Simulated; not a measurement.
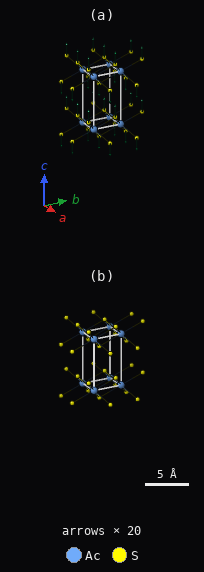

The structure of solid AcS2 (built on the CdI2 type) (coarse preliminary run) before (top) and after (bottom) a relaxation, at one scale. The green arrows give the displacements (the part carried along by the change of the cell is left out), 20 times their true length.

The picture is a ball-and-stick view of the cell of the calculation, seen slightly off an axis.

Case: volume 37.707 Å^3/atom.

Method: DFT PBE, scalar-relativistic, plane waves, PAW.

Input
```yaml
crystal:
  lattice:
    - [4.5483110589, 0.0, 0.0]
    - [-2.2741555294, 3.9389529213, 0.0]
    - [0.0, 0.0, 6.3141311722]
  atoms:
    - { symbol: Ac, position: [0.0, 0.0, 0.0] }
    - { symbol: S, position: [0.3333333333, 0.6666666667, 0.2078531139] }
    - { symbol: S, position: [0.6666666667, 0.3333333333, 0.7921468861] }
basis:
  ecutwfc: 600
  ecutrho_ratio: 5
kpoints:
  mp_grid: { grid: [6, 6, 4] }
hamiltonian:
  xc: pbe
scf:
  occupations: { method: gaussian, width: 0.05 }
output:
  forces: true
  stress: true
  eigenvalues: true
relax:
  f_tol: 0.04
  max_steps: 40
  cell: { stress_tol: 0.4, fix: [volume] }
```

### Describe what moved and what it gained.

The largest moves relative to the cell, 0.082 Å, are those of S2 and S3. S2 goes along +c. Ac stays in place. The drawn cell changes at constant volume: a = b 4.548 → 4.614 Å (+1.4 %), c 6.314 → 6.135 Å (−2.8 %). Some distances before and after: Ac1–S2 2.936 → 2.990 Å. The space group stays P-3m1 (No. 164). After 2 accepted moves (3 points after the start) the energy has fallen by 40.1 meV per cell of the calculation. Largest force component: 0.31 eV/Å at the start, 0.029 eV/Å at the end. The pressure goes from 1.49 to −0.70 GPa. At 1 point the geometry stayed and the basis and grid were re-selected for the new cell (energy shift of less than 0.05 meV per cell of the calculation at most each time).

Run time: the PBE fixed-volume relaxation behind this (3 atoms in its input) took 48 s on 2 threads (processor not recorded). The program was a development build.
